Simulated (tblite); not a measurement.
## Run report: C₄H₈OPSi, geometry relaxation (part 1 of 3)

The run: geometry relaxation of C₄H₈OPSi, multiplicity 2, SMILES P[Si]1CCC=CO1. Method and program: GFN2-xTB geometry optimisation, gas phase (tblite 0.8.0).

It belongs to a series of runs on one base structure; here: H removed from Si.

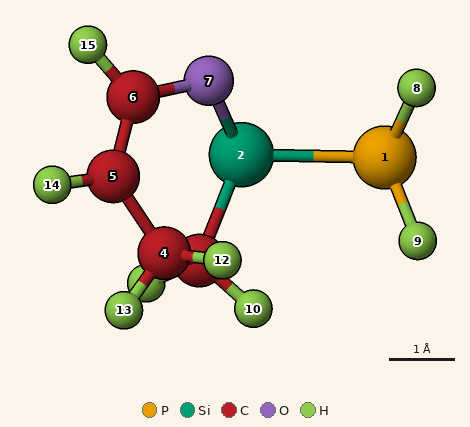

**Figure 1.** The structure as given in the input (ball-and-stick view, seen at a tilt; atoms are numbered from 1 in the order of the input). Bond lengths as drawn: C–C 1.32 to 1.50 Å, C–H 1.10 to 1.14 Å, C–O 1.39 Å, C–Si 1.86 Å, H–P 1.44 to 1.47 Å, O–Si 1.74 Å and P–Si 2.22 Å.

## The input
```
{"job": {"kind": "relax", "xc": "GFN2-xTB", "basis": "xTB"}, "charge": 0, "multiplicity": 2}
P      2.916200    -0.818900     0.288800
Si     1.308900     0.397900    -0.635900
C     -0.129500    -0.694100    -1.070200
C     -1.263800    -0.464400    -0.119900
C     -1.548000     0.920500     0.243000
C     -0.643100     1.825600     0.551200
O      0.703700     1.492500     0.574800
H      3.211800    -0.275900     1.617400
H      2.569600    -2.219800     0.332000
H      0.200000    -1.763800    -1.005800
H     -0.470900    -0.472700    -2.129500
H     -1.036500    -1.114500     0.788400
H     -2.230300    -0.906800    -0.483000
H     -2.591300     1.253700     0.231800
H     -1.001200     2.848600     0.795000
```

The first line tells a small driver script what to run in tblite; the rest is the geometry in Å.

Launch command:
```bash
OMP_NUM_THREADS=1 python <driver script> task.json out
```

## What the program printed
```
step      E/eV     max force
  0    -568.12294    2.805
  1    -568.48861    1.588
  2    -568.71829    1.279
  3    -568.91537    1.419
  4    -569.09083    1.453
  5    -569.14995    0.661
  6    -569.17143    0.435
  7    -569.18937    0.459
  8    -569.20274    0.380
  9    -569.21332    0.277
 10    -569.22071    0.247
 11    -569.22749    0.221
 12    -569.23444    0.246
 13    -569.24082    0.245
 14    -569.24560    0.178
 15    -569.24905    0.161
 16    -569.25217    0.142
 17    -569.25545    0.151
 18    -569.25881    0.180
 19    -569.26225    0.178
 20    -569.26585    0.169
 21    -569.26964    0.190
 22    -569.27357    0.166
 23    -569.27739    0.152
 24    -569.28093    0.134
 25    -569.28416    0.150
 26    -569.28710    0.159
 27    -569.28994    0.136
 28    -569.29294    0.170
 29    -569.29610    0.145
 30    -569.29921    0.153
 31    -569.30211    0.138
 32    -569.30496    0.194
 33    -569.30790    0.192
 34    -569.31044    0.132
 35    -569.31209    0.103
 36    -569.31314    0.084
 37    -569.31413    0.093
 38    -569.31534    0.097
 39    -569.31667    0.097
 40    -569.31792    0.088
 41    -569.31908    0.086
 42    -569.32032    0.081
 43    -569.32164    0.088
 44    -569.32287    0.082
 45    -569.32393    0.075
 46    -569.32494    0.084
 47    -569.32611    0.088
 48    -569.32751    0.099
 49    -569.32911    0.081
 50    -569.33015    0.090
 51    -569.33106    0.075
 52    -569.33175    0.054
 53    -569.33233    0.062
 54    -569.33276    0.059
 55    -569.33312    0.047
 56    -569.33347    0.043
 57    -569.33384    0.062
 58    -569.33425    0.065
 59    -569.33468    0.052
 60    -569.33512    0.059
 61    -569.33560    0.052
 62    -569.33626    0.089
 63    -569.33722    0.114
 64    -569.33851    0.118
 65    -569.33998    0.097
 66    -569.34138    0.079
 67    -569.34267    0.083
 68    -569.34411    0.096
 69    -569.34597    0.173
 70    -569.34621    0.230
 71    -569.34925    0.120
 72    -569.35058    0.099
 73    -569.35214    0.082
 74    -569.35282    0.077
 75    -569.35387    0.085
 76    -569.35496    0.079
 77    -569.35571    0.082
 78    -569.35657    0.059
 79    -569.35708    0.062
 80    -569.35739    0.060
 81    -569.35771    0.060
 82    -569.35824    0.059
 83    -569.35893    0.065
 84    -569.35968    0.075
 85    -569.36064    0.087
 86    -569.36206    0.112
 87    -569.36410    0.118
 88    -569.36629    0.112
 89    -569.36805    0.102
 90    -569.36923    0.111
 91    -569.37104    0.130
 92    -569.37320    0.139
 93    -569.37909    0.193
 94    -569.38201    0.180
 95    -569.38587    0.294
 96    -569.39075    0.202
 97    -569.39614    0.237
 98    -569.40212    0.384
 99    -569.40570    0.142
100    -569.40991    0.230
101    -569.41269    0.225
102    -569.41506    0.138
103    -569.41736    0.117
104    -569.41944    0.187
105    -569.42184    0.171
106    -569.42433    0.143
107    -569.42758    0.189
108    -569.42988    0.177
109    -569.43341    0.269
110    -569.43759    0.215
111    -569.43897    0.550
112    -569.44501    0.156
113    -569.44889    0.166
114    -569.44862    0.662
115    -569.45768    0.101
116    -569.46056    0.102
117    -569.45862    0.479
118    -569.46388    0.115
119    -569.46532    0.129
120    -569.46508    0.492
121    -569.47136    0.084
122    -569.47392    0.106
123    -569.47260    0.548
124    -569.47908    0.079
125    -569.48151    0.096
126    -569.47898    0.615
127    -569.48577    0.063
128    -569.48788    0.099
129    -569.48506    0.662
130    -569.49194    0.095
131    -569.49408    0.125
132    -569.49214    0.675
133    -569.49875    0.113
134    -569.50116    0.140
135    -569.49859    0.704
136    -569.50628    0.110
137    -569.50887    0.128
138    -569.50482    0.699
139    -569.51344    0.083
140    -569.51568    0.113
141    -569.50616    0.727
142    -569.51899    0.090
143    -569.52082    0.091
144    -569.51318    0.676
145    -569.52389    0.059
146    -569.52568    0.072
147    -569.52038    0.627
148    -569.52911    0.076
149    -569.53102    0.085
150    -569.52702    0.625
151    -569.53498    0.077
152    -569.53693    0.083
153    -569.53348    0.607
154    -569.54071    0.057
155    -569.54231    0.074
156    -569.54028    0.510
157    -569.54495    0.062
158    -569.54597    0.081
159    -569.54627    0.348
160    -569.54805    0.085
161    -569.54877    0.086
162    -569.54941    0.298
163    -569.55105    0.059
164    -569.55175    0.059
165    -569.55147    0.279
166    -569.55316    0.041
167    -569.55368    0.044
168    -569.55312    0.228
169    -569.55462    0.044
170    -569.55494    0.039
171    -569.55541    0.066
172    -569.55560    0.028
173    -569.55573    0.016
174    -569.55584    0.016
175    -569.55594    0.017
176    -569.55599    0.023
177    -569.55604    0.023
178    -569.55606    0.016
179    -569.55608    0.011
180    -569.55609    0.007
```

## Trajectory as extended XYZ (Å, eV, eV/Å), 32 of the 181 frames kept, from step=0 to step=180
```
15
Properties=species:S:1:pos:R:3:forces:R:3 step=0 energy=-568.12294
P     2.9162   -0.8189    0.2888    1.8330   0.0650  -0.0750
Si    1.3089    0.3979   -0.6359    0.1890   1.4290   1.9290
C    -0.1295   -0.6941   -1.0702   -0.5450  -0.8750  -2.0100
C    -1.2638   -0.4644   -0.1199   -1.3140  -2.2350   1.0710
C    -1.5480    0.9205    0.2430   -1.1390   0.7580   0.0210
C    -0.6431    1.8256    0.5512    0.9670   0.3010   0.1900
O     0.7037    1.4925    0.5748   -0.7560  -0.0020  -1.0710
H     3.2118   -0.2759    1.6174   -0.9180  -1.0490  -0.9110
H     2.5696   -2.2198    0.3320   -0.3050   1.1210   0.8140
H     0.2000   -1.7638   -1.0058   -0.3460   0.7810  -0.3800
H    -0.4709   -0.4727   -2.1295    0.3000  -0.4800   0.9960
H    -1.0365   -1.1145    0.7884   -0.1670   0.9430  -0.4810
H    -2.2303   -0.9068   -0.4830    0.7630   0.1610  -0.0940
H    -2.5913    1.2537    0.2318    0.3890  -0.2610   0.0710
H    -1.0012    2.8486    0.7950    1.0500  -0.6580  -0.0670
15
Properties=species:S:1:pos:R:3:forces:R:3 step=6 energy=-569.17143
P     3.1502   -0.8062    0.2066   -0.0450   0.0750   0.0840
Si    1.3336    0.4161   -0.5127    0.1230  -0.0340  -0.2370
C    -0.1451   -0.6913   -1.0831    0.0560  -0.1340  -0.1030
C    -1.3124   -0.5162   -0.1053   -0.0400  -0.0930   0.0500
C    -1.5937    0.9100    0.2370   -0.0330   0.1880  -0.0090
C    -0.6565    1.7936    0.5413    0.2770   0.0830  -0.0080
O     0.6729    1.5325    0.5231    0.0920  -0.4180  -0.0750
H     3.0736   -0.4255    1.5373   -0.0800  -0.0050  -0.0330
H     2.5201   -2.0233    0.4655   -0.1250   0.2360  -0.0040
H     0.1769   -1.7357   -1.0735   -0.0360  -0.0170  -0.0010
H    -0.4745   -0.5034   -2.1111    0.1040   0.2200   0.2250
H    -1.0496   -1.0561    0.8159   -0.1580   0.0430  -0.0510
H    -2.2283   -0.9522   -0.5152    0.1320  -0.1380   0.0580
H    -2.6142    1.2445    0.2491   -0.1710  -0.0530   0.0590
H    -0.8574    2.8211    0.8030   -0.0970   0.0460   0.0430
15
Properties=species:S:1:pos:R:3:forces:R:3 step=12 energy=-569.23444
P     3.1713   -0.7786    0.2185   -0.0910  -0.0320   0.0330
Si    1.3614    0.4020   -0.5680    0.0220  -0.1750  -0.0470
C    -0.1393   -0.7047   -1.0719    0.1070   0.0540  -0.0640
C    -1.3113   -0.5114   -0.0997    0.0410  -0.1590  -0.0320
C    -1.5949    0.9216    0.2270   -0.0140  -0.1010   0.0010
C    -0.6306    1.7797    0.5287   -0.0650  -0.1000  -0.0140
O     0.6807    1.4515    0.5068    0.1600   0.1520   0.1080
H     3.0339   -0.4160    1.5414   -0.0430   0.1540   0.1020
H     2.4603   -1.9475    0.4656   -0.0470   0.0860  -0.1000
H     0.1586   -1.7560   -1.0888   -0.0880   0.0410  -0.0540
H    -0.4581   -0.4430   -2.0812   -0.0510  -0.0420   0.0010
H    -1.0836   -1.0402    0.8314    0.0660   0.0040   0.0790
H    -2.2016   -0.9871   -0.5131   -0.0740   0.0320  -0.0370
H    -2.6236    1.2332    0.2713   -0.0320   0.0530   0.0120
H    -0.8276    2.8045    0.8100    0.1110   0.0330   0.0110
15
Properties=species:S:1:pos:R:3:forces:R:3 step=17 energy=-569.25545
P     3.1655   -0.7589    0.2473    0.0560   0.0310   0.0360
Si    1.3729    0.3816   -0.5809   -0.0610   0.0310  -0.0180
C    -0.1371   -0.7079   -1.0784   -0.0990  -0.0190   0.0250
C    -1.3075   -0.5320   -0.0973   -0.0160   0.1340   0.0170
C    -1.5881    0.9063    0.2275    0.0830   0.0200   0.0470
C    -0.6112    1.7546    0.5255    0.0360   0.0420   0.0320
O     0.7076    1.4366    0.5046   -0.0620  -0.0330  -0.0310
H     2.9991   -0.3643    1.5633   -0.0910   0.0100   0.0060
H     2.4086   -1.9033    0.4393   -0.0140  -0.0020   0.0570
H     0.1318   -1.7627   -1.1184    0.0420  -0.0510  -0.0630
H    -0.4686   -0.4263   -2.0766   -0.0550  -0.0130  -0.0510
H    -1.0771   -1.0382    0.8490    0.0280  -0.0810  -0.1110
H    -2.2019   -0.9972   -0.5197    0.0280  -0.0140   0.0750
H    -2.6166    1.2349    0.2828    0.1460  -0.0350  -0.0130
H    -0.7819    2.7849    0.8101   -0.0200  -0.0210  -0.0080
15
Properties=species:S:1:pos:R:3:forces:R:3 step=23 energy=-569.27739
P     3.1581   -0.7239    0.3001   -0.1300   0.0780   0.0110
Si    1.3625    0.3594   -0.6171    0.1110   0.0750   0.0060
C    -0.1596   -0.7213   -1.1101    0.0300   0.0110  -0.0700
C    -1.2938   -0.5416   -0.0946    0.0040  -0.0770   0.0240
C    -1.5436    0.8931    0.2517   -0.0540   0.0280  -0.0060
C    -0.5706    1.7463    0.5389    0.0720  -0.0290  -0.0270
O     0.7407    1.4149    0.4960    0.0570  -0.0330  -0.0760
H     2.8989   -0.2974    1.5956   -0.0640  -0.0420  -0.0520
H     2.3626   -1.8501    0.4493    0.0710  -0.0550   0.1040
H     0.1114   -1.7763   -1.1824   -0.0130   0.0150   0.0020
H    -0.5183   -0.4241   -2.0951   -0.0080   0.0230  -0.0410
H    -1.0411   -1.0863    0.8199    0.0790   0.0010   0.0930
H    -2.2061   -0.9984   -0.4827   -0.0460   0.0400  -0.0310
H    -2.5607    1.2354    0.2939   -0.1320   0.0120   0.0510
H    -0.7449    2.7785    0.8149    0.0250  -0.0480   0.0120
15
Properties=species:S:1:pos:R:3:forces:R:3 step=29 energy=-569.29610
P     3.1156   -0.6794    0.3485    0.0610  -0.1010   0.0410
Si    1.3706    0.3542   -0.6803   -0.0730  -0.1200  -0.0350
C    -0.1767   -0.7187   -1.1491    0.0430   0.0250  -0.0400
C    -1.2773   -0.5526   -0.0869    0.0510  -0.0700  -0.0890
C    -1.5200    0.8810    0.2740    0.0100  -0.0470  -0.0080
C    -0.5296    1.7229    0.5343   -0.0660   0.0290   0.0070
O     0.7761    1.3906    0.4574   -0.0070   0.0320  -0.0420
H     2.7679   -0.2494    1.6167   -0.0390   0.0660   0.0230
H     2.3615   -1.8320    0.5119    0.0400  -0.0460  -0.0160
H     0.0920   -1.7747   -1.2439   -0.0290   0.0840   0.0180
H    -0.5622   -0.4087   -2.1224   -0.0090   0.0200   0.0500
H    -0.9812   -1.1124    0.8109   -0.0330   0.0960  -0.0390
H    -2.2094   -0.9891   -0.4533    0.0360  -0.0670   0.0170
H    -2.5382    1.2280    0.3347    0.0120  -0.0180   0.0760
H    -0.6934    2.7484    0.8256    0.0040   0.1170   0.0370
15
Properties=species:S:1:pos:R:3:forces:R:3 step=35 energy=-569.31209
P     3.0953   -0.6735    0.4096    0.0060  -0.0040   0.0190
Si    1.3782    0.3186   -0.7228    0.0070   0.0150   0.0120
C    -0.1899   -0.7072   -1.1899   -0.0240  -0.0250   0.0420
C    -1.2599   -0.5573   -0.0993    0.0010   0.0640   0.0490
C    -1.5040    0.8726    0.2877   -0.0080   0.0220  -0.0100
C    -0.5102    1.7197    0.5265   -0.0070   0.0040  -0.0650
O     0.7920    1.3891    0.3878   -0.0010   0.0740  -0.0020
H     2.6419   -0.1921    1.6285    0.0060  -0.0300   0.0050
H     2.3854   -1.8556    0.5685   -0.0110   0.0020  -0.0020
H     0.0709   -1.7595   -1.2967   -0.0390  -0.0630  -0.0710
H    -0.6035   -0.3788   -2.1436    0.0410   0.0230   0.0000
H    -0.9322   -1.0971    0.7969    0.0160  -0.0430  -0.0140
H    -2.1940   -1.0180   -0.4328    0.0440   0.0300   0.0170
H    -2.5225    1.2018    0.4117    0.0140  -0.0070   0.0380
H    -0.6517    2.7453    0.8460   -0.0450  -0.0630  -0.0180
15
Properties=species:S:1:pos:R:3:forces:R:3 step=41 energy=-569.31908
P     3.0866   -0.6722    0.4448   -0.0360   0.0350   0.0000
Si    1.3840    0.3019   -0.7319    0.0560   0.0080   0.0130
C    -0.1917   -0.7119   -1.2019   -0.0130   0.0140  -0.0030
C    -1.2439   -0.5585   -0.0965   -0.0370  -0.0100   0.0150
C    -1.4940    0.8685    0.2929    0.0330  -0.0180   0.0460
C    -0.5032    1.7261    0.5006    0.0120   0.0030   0.0530
O     0.8012    1.4173    0.3394   -0.0310  -0.0020  -0.0800
H     2.5864   -0.1819    1.6419    0.0220  -0.0500   0.0240
H     2.3894   -1.8634    0.5921   -0.0200   0.0070  -0.0010
H     0.0343   -1.7689   -1.3484    0.0210   0.0080   0.0200
H    -0.6028   -0.3506   -2.1444   -0.0100   0.0550  -0.0120
H    -0.9025   -1.1060    0.7898    0.0140   0.0010   0.0290
H    -2.1794   -1.0197   -0.4148   -0.0560  -0.0300  -0.0280
H    -2.5094    1.1886    0.4671    0.0450  -0.0500  -0.0240
H    -0.6595    2.7388    0.8472    0.0010   0.0310  -0.0550
15
Properties=species:S:1:pos:R:3:forces:R:3 step=46 energy=-569.32494
P     3.0628   -0.6566    0.4958   -0.0040  -0.0180   0.0300
Si    1.3975    0.2799   -0.7567   -0.0510   0.0040  -0.0020
C    -0.2008   -0.7094   -1.2204    0.0190   0.0300  -0.0170
C    -1.2305   -0.5714   -0.0905    0.0490  -0.0340  -0.0170
C    -1.4683    0.8500    0.3196   -0.0160   0.0060  -0.0160
C    -0.4862    1.7260    0.4844    0.0020  -0.0030  -0.0720
O     0.8135    1.4474    0.2546    0.0290   0.0190   0.0180
H     2.5116   -0.1800    1.6761    0.0110  -0.0240   0.0200
H     2.3804   -1.8587    0.6226   -0.0080   0.0000  -0.0240
H    -0.0030   -1.7669   -1.4085    0.0310   0.0740   0.0240
H    -0.6115   -0.2963   -2.1438   -0.0460  -0.0150   0.0420
H    -0.8620   -1.1194    0.7862   -0.0440  -0.0570  -0.0250
H    -2.1757   -1.0298   -0.3960    0.0530   0.0050   0.0390
H    -2.4789    1.1542    0.5286   -0.0530   0.0040   0.0370
H    -0.6533    2.7390    0.8263    0.0290   0.0090  -0.0350
```

The GFN2-xTB geometry optimisation behind this (15 atoms in its input) needed 1.4 s of wall time on one thread of Arm Neoverse V1, with a peak memory of 0.18 GiB. The host was shared with other jobs.
